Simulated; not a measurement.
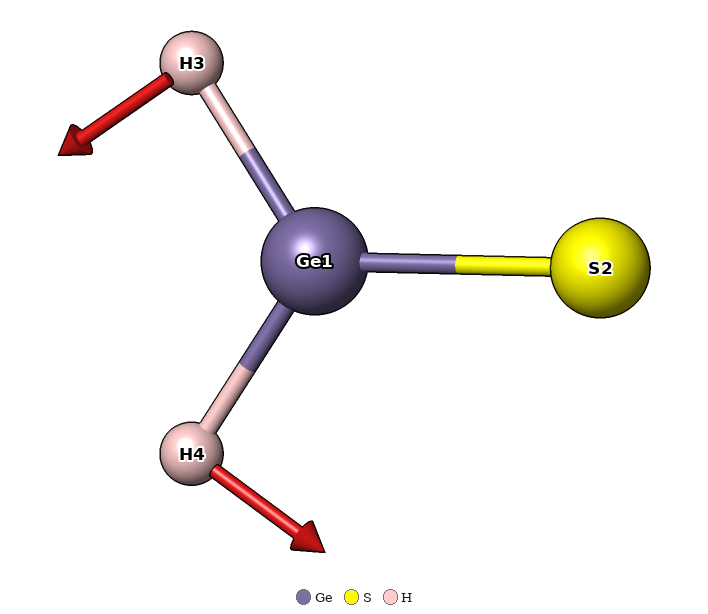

The arrows show one normal mode. Harmonic vibrations computed with RKS PBE0-D4/def2-TZVP at a stationary point of the same level.

Q: What kind of motion is it?

A: Mostly H–Ge–S bending.

Q: Estimate its harmonic wavenumber.

A: 544 cm⁻¹; it is mode 1 of 6 counted from the lowest.

Time and hardware: the PBE0-D4/def2-TZVP vibrational analysis behind this (4 atoms in its input) needed 12 s (wall time) on 4 threads of Arm Neoverse N1. The host was shared with other jobs. The program was a development build.
